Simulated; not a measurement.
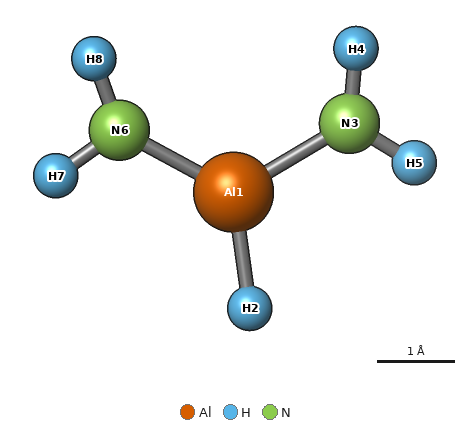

The input geometry (ball-and-stick view, seen on its broad side; atoms are numbered from 1 in the order of the input). Sticks mark near contacts. Bond lengths as drawn: Al–H 1.54 Å, Al–N 1.71 to 1.77 Å and H–N 0.99 to 1.03 Å.

## Molecular dynamics of AlN₂H₅ (part 1 of 4)

System: AlN₂H₅.
Method: RKS PBE0-D4/def2-SVP.

It belongs to a series of runs on one base structure; here: dynamics from the last frame of an earlier run. Figures and captions count atoms from 1; the log counts them from 0 in places.

Output
```
Engine: dft, aarch64-unknown-linux-gnu
Functional definition: PBE0
  parameter a = 0.25
  parameter kappa = 0.804
  parameter beta = 0.06672455060314922
  exchange = (1 - a)*pbe_x(kappa = kappa, mu = beta*pi^2/3) + a*exact_x
  correlation = pbe_c(beta = beta)
759 factors; integrals over basis functions are off by at most 4.7e-4 eV
mean field evaluation 1: about -9637.8291 eV, gradient 7.4e1 eV
mean field evaluation 2: about -9624.6389 eV, gradient 1.0e2 eV
mean field evaluation 4: about -9648.8800 eV, gradient 3.5e0 eV
mean field evaluation 8: about -9648.9066 eV, gradient 1.7e-2 eV
mean field -9648.90665011 eV, -354.5907791276 hartree, gradient 5.2e-5 eV, S^2 0.000000; 0 other end points of the search recorded, 0 dependent functions left out
the calculation of the forces begins
reference -9648.90667781 eV, -354.5907801457 hartree; 16, 16 occupied and 55, 55 virtual orbitals, 759 factors
md step     0: t =     0.00 fs  T =  1312.5 K  F+E_penalty+E_count = -9648.99753059 eV  E_kin = 1.357230 eV  (22 SCF iters)
these checks for a lower state are left out or cut short: starts, cluster_reference, orbital_swaps, neighbouring_geometries, increment
759 factors; integrals over basis functions are off by at most 4.8e-4 eV
mean field evaluation 16: about -9648.8469 eV, gradient 7.3e-6 eV
mean field -9648.84693625 eV, -354.5885846838 hartree, gradient 1.4e-5 eV, S^2 0.000000; 0 other end points of the search recorded, 0 dependent functions left out
the calculation of the forces begins
reference -9648.84696388 eV, -354.5885856991 hartree; 16, 16 occupied and 55, 55 virtual orbitals, 759 factors
md step     1: t =     0.50 fs  T =  1271.8 K  F+E_penalty+E_count = -9648.93798605 eV  E_kin = 1.315128 eV  (22 SCF iters, 3 dispersion substeps)
[... from here on the SCF iterations and repeated set-up lines of each step are left out, up to the last step ...]
md step     2: t =     1.00 fs  T =  1209.7 K  F+E_penalty+E_count = -9648.81136673 eV  E_kin = 1.250973 eV  (23 SCF iters, 3 dispersion substeps)
md step     3: t =     1.50 fs  T =  1091.8 K  F+E_penalty+E_count = -9648.67184015 eV  E_kin = 1.128996 eV  (23 SCF iters, 3 dispersion substeps)
md step     4: t =     2.00 fs  T =  1024.1 K  F+E_penalty+E_count = -9648.58313951 eV  E_kin = 1.058985 eV  (22 SCF iters, 3 dispersion substeps)
md step     5: t =     2.50 fs  T =   996.5 K  F+E_penalty+E_count = -9648.57528546 eV  E_kin = 1.030503 eV  (22 SCF iters, 3 dispersion substeps)
md step     6: t =     3.00 fs  T =  1089.0 K  F+E_penalty+E_count = -9648.63446513 eV  E_kin = 1.126153 eV  (23 SCF iters, 3 dispersion substeps)
md step     7: t =     3.50 fs  T =  1278.3 K  F+E_penalty+E_count = -9648.71200502 eV  E_kin = 1.321886 eV  (24 SCF iters, 3 dispersion substeps)
md step     8: t =     4.00 fs  T =  1350.3 K  F+E_penalty+E_count = -9648.75572973 eV  E_kin = 1.396296 eV  (24 SCF iters, 3 dispersion substeps)
md step     9: t =     4.50 fs  T =  1310.1 K  F+E_penalty+E_count = -9648.73279303 eV  E_kin = 1.354746 eV  (24 SCF iters, 3 dispersion substeps)
md step    10: t =     5.00 fs  T =  1311.7 K  F+E_penalty+E_count = -9648.65441284 eV  E_kin = 1.356370 eV  (24 SCF iters, 3 dispersion substeps)
md step    11: t =     5.50 fs  T =  1162.9 K  F+E_penalty+E_count = -9648.54639876 eV  E_kin = 1.202486 eV  (24 SCF iters, 3 dispersion substeps)
md step    12: t =     6.00 fs  T =  1050.1 K  F+E_penalty+E_count = -9648.43969084 eV  E_kin = 1.085858 eV  (23 SCF iters, 3 dispersion substeps)
md step    13: t =     6.50 fs  T =   963.2 K  F+E_penalty+E_count = -9648.36034840 eV  E_kin = 0.996024 eV  (23 SCF iters, 3 dispersion substeps)
md step    14: t =     7.00 fs  T =   935.9 K  F+E_penalty+E_count = -9648.32652149 eV  E_kin = 0.967806 eV  (23 SCF iters, 3 dispersion substeps)
md step    15: t =     7.50 fs  T =   946.3 K  F+E_penalty+E_count = -9648.35111519 eV  E_kin = 0.978537 eV  (23 SCF iters, 3 dispersion substeps)
md step    16: t =     8.00 fs  T =  1024.5 K  F+E_penalty+E_count = -9648.42036459 eV  E_kin = 1.059460 eV  (24 SCF iters, 3 dispersion substeps)
md step    17: t =     8.50 fs  T =  1036.4 K  F+E_penalty+E_count = -9648.50208492 eV  E_kin = 1.071721 eV  (24 SCF iters, 3 dispersion substeps)
md step    18: t =     9.00 fs  T =  1075.6 K  F+E_penalty+E_count = -9648.55622630 eV  E_kin = 1.112226 eV  (24 SCF iters, 3 dispersion substeps)
md step    19: t =     9.50 fs  T =  1075.8 K  F+E_penalty+E_count = -9648.54359607 eV  E_kin = 1.112481 eV  (23 SCF iters, 3 dispersion substeps)
md step    20: t =    10.00 fs  T =   994.6 K  F+E_penalty+E_count = -9648.44612765 eV  E_kin = 1.028460 eV  (23 SCF iters, 3 dispersion substeps)
md step    21: t =    10.50 fs  T =   857.7 K  F+E_penalty+E_count = -9648.29455642 eV  E_kin = 0.886958 eV  (23 SCF iters, 3 dispersion substeps)
md step    22: t =    11.00 fs  T =   784.1 K  F+E_penalty+E_count = -9648.15509626 eV  E_kin = 0.810855 eV  (23 SCF iters, 3 dispersion substeps)
md step    23: t =    11.50 fs  T =   694.1 K  F+E_penalty+E_count = -9648.08613563 eV  E_kin = 0.717723 eV  (24 SCF iters, 3 dispersion substeps)
md step    24: t =    12.00 fs  T =   725.3 K  F+E_penalty+E_count = -9648.12209002 eV  E_kin = 0.749990 eV  (23 SCF iters, 3 dispersion substeps)
md step    25: t =    12.50 fs  T =   837.9 K  F+E_penalty+E_count = -9648.22039067 eV  E_kin = 0.866422 eV  (23 SCF iters, 3 dispersion substeps)
md step    26: t =    13.00 fs  T =   869.0 K  F+E_penalty+E_count = -9648.30358339 eV  E_kin = 0.898589 eV  (23 SCF iters, 3 dispersion substeps)
md step    27: t =    13.50 fs  T =   918.5 K  F+E_penalty+E_count = -9648.33099948 eV  E_kin = 0.949842 eV  (24 SCF iters, 3 dispersion substeps)
md step    28: t =    14.00 fs  T =   869.2 K  F+E_penalty+E_count = -9648.29388782 eV  E_kin = 0.898819 eV  (24 SCF iters, 3 dispersion substeps)
md step    29: t =    14.50 fs  T =   826.0 K  F+E_penalty+E_count = -9648.20931637 eV  E_kin = 0.854132 eV  (24 SCF iters, 3 dispersion substeps)
md step    30: t =    15.00 fs  T =   728.1 K  F+E_penalty+E_count = -9648.10568403 eV  E_kin = 0.752878 eV  (24 SCF iters, 3 dispersion substeps)
md step    31: t =    15.50 fs  T =   643.8 K  F+E_penalty+E_count = -9648.01536822 eV  E_kin = 0.665712 eV  (24 SCF iters, 3 dispersion substeps)
md step    32: t =    16.00 fs  T =   616.3 K  F+E_penalty+E_count = -9647.96048303 eV  E_kin = 0.637289 eV  (24 SCF iters, 3 dispersion substeps)
md step    33: t =    16.50 fs  T =   618.0 K  F+E_penalty+E_count = -9647.95030963 eV  E_kin = 0.639097 eV  (23 SCF iters, 3 dispersion substeps)
md step    34: t =    17.00 fs  T =   702.8 K  F+E_penalty+E_count = -9647.98171102 eV  E_kin = 0.726764 eV  (24 SCF iters, 3 dispersion substeps)
md step    35: t =    17.50 fs  T =   841.0 K  F+E_penalty+E_count = -9648.03116669 eV  E_kin = 0.869696 eV  (24 SCF iters, 3 dispersion substeps)
md step    36: t =    18.00 fs  T =   816.8 K  F+E_penalty+E_count = -9648.06057863 eV  E_kin = 0.844640 eV  (22 SCF iters, 3 dispersion substeps)
md step    37: t =    18.50 fs  T =   793.0 K  F+E_penalty+E_count = -9648.04687265 eV  E_kin = 0.819978 eV  (24 SCF iters, 3 dispersion substeps)
md step    38: t =    19.00 fs  T =   737.9 K  F+E_penalty+E_count = -9647.97917734 eV  E_kin = 0.763053 eV  (24 SCF iters, 3 dispersion substeps)
md step    39: t =    19.50 fs  T =   642.8 K  F+E_penalty+E_count = -9647.87841495 eV  E_kin = 0.664742 eV  (24 SCF iters, 3 dispersion substeps)
md step    40: t =    20.00 fs  T =   610.1 K  F+E_penalty+E_count = -9647.79640868 eV  E_kin = 0.630895 eV  (23 SCF iters, 3 dispersion substeps)
md step    41: t =    20.50 fs  T =   697.1 K  F+E_penalty+E_count = -9647.79017600 eV  E_kin = 0.720828 eV  (24 SCF iters, 3 dispersion substeps)
md step    42: t =    21.00 fs  T =   795.6 K  F+E_penalty+E_count = -9647.89661499 eV  E_kin = 0.822669 eV  (24 SCF iters, 3 dispersion substeps)
md step    43: t =    21.50 fs  T =   908.2 K  F+E_penalty+E_count = -9648.07110464 eV  E_kin = 0.939100 eV  (23 SCF iters, 3 dispersion substeps)
md step    44: t =    22.00 fs  T =  1101.2 K  F+E_penalty+E_count = -9648.24561086 eV  E_kin = 1.138741 eV  (23 SCF iters, 3 dispersion substeps)
md step    45: t =    22.50 fs  T =  1224.0 K  F+E_penalty+E_count = -9648.35462282 eV  E_kin = 1.265752 eV  (23 SCF iters, 3 dispersion substeps)
md step    46: t =    23.00 fs  T =  1307.4 K  F+E_penalty+E_count = -9648.35310399 eV  E_kin = 1.351964 eV  (23 SCF iters, 3 dispersion substeps)
md step    47: t =    23.50 fs  T =  1237.1 K  F+E_penalty+E_count = -9648.24543912 eV  E_kin = 1.279303 eV  (23 SCF iters, 3 dispersion substeps)
md step    48: t =    24.00 fs  T =  1045.5 K  F+E_penalty+E_count = -9648.07980560 eV  E_kin = 1.081155 eV  (23 SCF iters, 3 dispersion substeps)
md step    49: t =    24.50 fs  T =   889.8 K  F+E_penalty+E_count = -9647.92027708 eV  E_kin = 0.920074 eV  (23 SCF iters, 3 dispersion substeps)
md step    50: t =    25.00 fs  T =   766.8 K  F+E_penalty+E_count = -9647.81668510 eV  E_kin = 0.792963 eV  (23 SCF iters, 3 dispersion substeps)
md step    51: t =    25.50 fs  T =   753.2 K  F+E_penalty+E_count = -9647.79083008 eV  E_kin = 0.778905 eV  (24 SCF iters, 3 dispersion substeps)
md step    52: t =    26.00 fs  T =   808.8 K  F+E_penalty+E_count = -9647.83392260 eV  E_kin = 0.836361 eV  (23 SCF iters, 3 dispersion substeps)
md step    53: t =    26.50 fs  T =   918.5 K  F+E_penalty+E_count = -9647.91378405 eV  E_kin = 0.949849 eV  (23 SCF iters, 3 dispersion substeps)
md step    54: t =    27.00 fs  T =   974.8 K  F+E_penalty+E_count = -9647.99645292 eV  E_kin = 1.008021 eV  (23 SCF iters, 3 dispersion substeps)
md step    55: t =    27.50 fs  T =  1055.6 K  F+E_penalty+E_count = -9648.05316113 eV  E_kin = 1.091559 eV  (24 SCF iters, 3 dispersion substeps)
md step    56: t =    28.00 fs  T =  1090.1 K  F+E_penalty+E_count = -9648.06101559 eV  E_kin = 1.127200 eV  (23 SCF iters, 3 dispersion substeps)
md step    57: t =    28.50 fs  T =  1078.4 K  F+E_penalty+E_count = -9648.00598346 eV  E_kin = 1.115187 eV  (23 SCF iters, 3 dispersion substeps)
md step    58: t =    29.00 fs  T =   957.5 K  F+E_penalty+E_count = -9647.89980211 eV  E_kin = 0.990094 eV  (23 SCF iters, 3 dispersion substeps)
md step    59: t =    29.50 fs  T =   911.0 K  F+E_penalty+E_count = -9647.80731106 eV  E_kin = 0.942047 eV  (24 SCF iters, 3 dispersion substeps)
md step    60: t =    30.00 fs  T =   932.4 K  F+E_penalty+E_count = -9647.80235300 eV  E_kin = 0.964176 eV  (24 SCF iters, 3 dispersion substeps)
md step    61: t =    30.50 fs  T =  1104.2 K  F+E_penalty+E_count = -9647.94757403 eV  E_kin = 1.141856 eV  (24 SCF iters, 3 dispersion substeps)
md step    62: t =    31.00 fs  T =  1367.1 K  F+E_penalty+E_count = -9648.20775363 eV  E_kin = 1.413733 eV  (21 SCF iters, 3 dispersion substeps)
md step    63: t =    31.50 fs  T =  1576.9 K  F+E_penalty+E_count = -9648.46274320 eV  E_kin = 1.630650 eV  (24 SCF iters, 3 dispersion substeps)
md step    64: t =    32.00 fs  T =  1739.6 K  F+E_penalty+E_count = -9648.62046514 eV  E_kin = 1.798933 eV  (22 SCF iters, 3 dispersion substeps)
md step    65: t =    32.50 fs  T =  1748.4 K  F+E_penalty+E_count = -9648.64519519 eV  E_kin = 1.808014 eV  (22 SCF iters, 3 dispersion substeps)
md step    66: t =    33.00 fs  T =  1681.5 K  F+E_penalty+E_count = -9648.56383990 eV  E_kin = 1.738833 eV  (23 SCF iters, 3 dispersion substeps)
md step    67: t =    33.50 fs  T =  1592.7 K  F+E_penalty+E_count = -9648.43540886 eV  E_kin = 1.646966 eV  (24 SCF iters, 3 dispersion substeps)
md step    68: t =    34.00 fs  T =  1500.8 K  F+E_penalty+E_count = -9648.33268698 eV  E_kin = 1.551991 eV  (24 SCF iters, 3 dispersion substeps)
md step    69: t =    34.50 fs  T =  1474.3 K  F+E_penalty+E_count = -9648.29758842 eV  E_kin = 1.524548 eV  (23 SCF iters, 3 dispersion substeps)
md step    70: t =    35.00 fs  T =  1505.8 K  F+E_penalty+E_count = -9648.32854497 eV  E_kin = 1.557087 eV  (23 SCF iters, 3 dispersion substeps)
md step    71: t =    35.50 fs  T =  1593.5 K  F+E_penalty+E_count = -9648.40017939 eV  E_kin = 1.647816 eV  (23 SCF iters, 3 dispersion substeps)
md step    72: t =    36.00 fs  T =  1604.1 K  F+E_penalty+E_count = -9648.48011186 eV  E_kin = 1.658739 eV  (23 SCF iters, 3 dispersion substeps)
md step    73: t =    36.50 fs  T =  1688.5 K  F+E_penalty+E_count = -9648.53897966 eV  E_kin = 1.746020 eV  (22 SCF iters, 3 dispersion substeps)
md step    74: t =    37.00 fs  T =  1620.7 K  F+E_penalty+E_count = -9648.54692514 eV  E_kin = 1.675902 eV  (23 SCF iters, 3 dispersion substeps)
md step    75: t =    37.50 fs  T =  1562.2 K  F+E_penalty+E_count = -9648.50132350 eV  E_kin = 1.615452 eV  (24 SCF iters, 3 dispersion substeps)
md step    76: t =    38.00 fs  T =  1471.2 K  F+E_penalty+E_count = -9648.42371907 eV  E_kin = 1.521363 eV  (24 SCF iters, 3 dispersion substeps)
md step    77: t =    38.50 fs  T =  1375.3 K  F+E_penalty+E_count = -9648.34061328 eV  E_kin = 1.422205 eV  (23 SCF iters, 3 dispersion substeps)
md step    78: t =    39.00 fs  T =  1309.9 K  F+E_penalty+E_count = -9648.27709233 eV  E_kin = 1.354588 eV  (23 SCF iters, 3 dispersion substeps)
md step    79: t =    39.50 fs  T =  1350.4 K  F+E_penalty+E_count = -9648.26791224 eV  E_kin = 1.396472 eV  (23 SCF iters, 3 dispersion substeps)
md step    80: t =    40.00 fs  T =  1446.2 K  F+E_penalty+E_count = -9648.33663981 eV  E_kin = 1.495453 eV  (24 SCF iters, 3 dispersion substeps)
md step    81: t =    40.50 fs  T =  1586.9 K  F+E_penalty+E_count = -9648.46143400 eV  E_kin = 1.641021 eV  (23 SCF iters, 3 dispersion substeps)
md step    82: t =    41.00 fs  T =  1722.2 K  F+E_penalty+E_count = -9648.56545399 eV  E_kin = 1.780914 eV  (23 SCF iters, 3 dispersion substeps)
md step    83: t =    41.50 fs  T =  1701.9 K  F+E_penalty+E_count = -9648.56173065 eV  E_kin = 1.759899 eV  (23 SCF iters, 3 dispersion substeps)
md step    84: t =    42.00 fs  T =  1595.6 K  F+E_penalty+E_count = -9648.42558062 eV  E_kin = 1.649994 eV  (23 SCF iters, 3 dispersion substeps)
md step    85: t =    42.50 fs  T =  1462.6 K  F+E_penalty+E_count = -9648.20908133 eV  E_kin = 1.512427 eV  (23 SCF iters, 3 dispersion substeps)
md step    86: t =    43.00 fs  T =  1154.3 K  F+E_penalty+E_count = -9648.01070007 eV  E_kin = 1.193589 eV  (23 SCF iters, 3 dispersion substeps)
md step    87: t =    43.50 fs  T =  1128.8 K  F+E_penalty+E_count = -9647.89790860 eV  E_kin = 1.167313 eV  (24 SCF iters, 3 dispersion substeps)
md step    88: t =    44.00 fs  T =  1050.1 K  F+E_penalty+E_count = -9647.86081778 eV  E_kin = 1.085914 eV  (23 SCF iters, 3 dispersion substeps)
md step    89: t =    44.50 fs  T =  1097.1 K  F+E_penalty+E_count = -9647.86173662 eV  E_kin = 1.134452 eV  (24 SCF iters, 3 dispersion substeps)
md step    90: t =    45.00 fs  T =  1081.2 K  F+E_penalty+E_count = -9647.86005046 eV  E_kin = 1.118061 eV  (24 SCF iters, 3 dispersion substeps)
md step    91: t =    45.50 fs  T =  1049.3 K  F+E_penalty+E_count = -9647.83750639 eV  E_kin = 1.085074 eV  (23 SCF iters, 3 dispersion substeps)
md step    92: t =    46.00 fs  T =   985.6 K  F+E_penalty+E_count = -9647.79341845 eV  E_kin = 1.019202 eV  (24 SCF iters, 3 dispersion substeps)
md step    93: t =    46.50 fs  T =   915.8 K  F+E_penalty+E_count = -9647.73961051 eV  E_kin = 0.947040 eV  (24 SCF iters, 3 dispersion substeps)
md step    94: t =    47.00 fs  T =   871.1 K  F+E_penalty+E_count = -9647.69508817 eV  E_kin = 0.900784 eV  (24 SCF iters, 3 dispersion substeps)
md step    95: t =    47.50 fs  T =   824.2 K  F+E_penalty+E_count = -9647.67282694 eV  E_kin = 0.852327 eV  (24 SCF iters, 3 dispersion substeps)
md step    96: t =    48.00 fs  T =   854.3 K  F+E_penalty+E_count = -9647.68788902 eV  E_kin = 0.883436 eV  (24 SCF iters, 3 dispersion substeps)
md step    97: t =    48.50 fs  T =   905.6 K  F+E_penalty+E_count = -9647.73781448 eV  E_kin = 0.936508 eV  (24 SCF iters, 3 dispersion substeps)
md step    98: t =    49.00 fs  T =  1041.9 K  F+E_penalty+E_count = -9647.81654263 eV  E_kin = 1.077456 eV  (24 SCF iters, 3 dispersion substeps)
md step    99: t =    49.50 fs  T =  1112.9 K  F+E_penalty+E_count = -9647.92147882 eV  E_kin = 1.150826 eV  (24 SCF iters, 3 dispersion substeps)
md step   100: t =    50.00 fs  T =  1169.2 K  F+E_penalty+E_count = -9648.03142503 eV  E_kin = 1.209051 eV  (23 SCF iters, 3 dispersion substeps)
md step   101: t =    50.50 fs  T =  1323.4 K  F+E_penalty+E_count = -9648.10663009 eV  E_kin = 1.368487 eV  (24 SCF iters, 3 dispersion substeps)
md step   102: t =    51.00 fs  T =  1304.1 K  F+E_penalty+E_count = -9648.10268082 eV  E_kin = 1.348563 eV  (24 SCF iters, 3 dispersion substeps)
md step   103: t =    51.50 fs  T =  1195.2 K  F+E_penalty+E_count = -9648.01947330 eV  E_kin = 1.235894 eV  (24 SCF iters, 3 dispersion substeps)
md step   104: t =    52.00 fs  T =  1131.6 K  F+E_penalty+E_count = -9647.91028520 eV  E_kin = 1.170128 eV  (24 SCF iters, 3 dispersion substeps)
md step   105: t =    52.50 fs  T =  1031.2 K  F+E_penalty+E_count = -9647.83080190 eV  E_kin = 1.066296 eV  (24 SCF iters, 3 dispersion substeps)
md step   106: t =    53.00 fs  T =  1000.1 K  F+E_penalty+E_count = -9647.82278417 eV  E_kin = 1.034219 eV  (23 SCF iters, 3 dispersion substeps)
md step   107: t =    53.50 fs  T =  1059.3 K  F+E_penalty+E_count = -9647.87750969 eV  E_kin = 1.095427 eV  (24 SCF iters, 3 dispersion substeps)
md step   108: t =    54.00 fs  T =  1070.4 K  F+E_penalty+E_count = -9647.95146430 eV  E_kin = 1.106920 eV  (23 SCF iters, 3 dispersion substeps)
```

Run time: a run of the PBE0-D4/def2-SVP dynamics calculation behind this (8 atoms in its input) took 6.2 min of wall time on 2 threads of Intel Xeon Platinum 8259CL (Skylake/Cascade Lake), with a peak memory of 0.15 GiB. Command: `dft run input.yaml --threads 2 --pin off --max-ram 3072MiB --backend cpu --events-out ev --progress --plain --runs-dir out`. The host was shared, so the time is rough. The program was a development build.
